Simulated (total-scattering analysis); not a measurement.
# Coordination and bond angles in amorphous Zr

Amorphous Zr at 300 K, in a periodic box of 600 atoms; classical molecular dynamics, EAM Zr potential (Mendelev and Ackland, Philos. Mag. Lett. 87, 349 (2007)). The density is 6.41 g/cm³. All curves are averages over 8.0 ps. How it was made: 600 atoms placed at random at 6.06 g/cm³, melted at 2870 K for 8 ps, cooled at 100 K/ps. So fast a quench leaves no time for crystals.

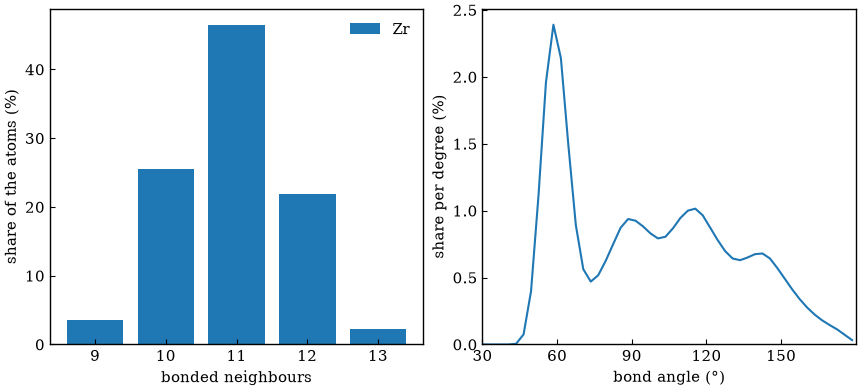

Two atoms count as bonded up to 3.78 Å for Zr–Zr, the first minimum of their pair function. 46 % of the Zr atoms have 11 neighbours (10.94 on average). The angles between two bonds at an atom cluster around 59°, 90° and 115°. An angle near 60° belongs to three atoms that are all neighbours of one another, as in dense packings.

Unless a measurement is named, the values are calculated.

Run time: 40 s on 1 thread of Intel Xeon Platinum 8375C at 2.90GHz (Ice Lake), shared host (LAMMPS, dynamics of 30927 steps in all, Zr, 600 atoms).
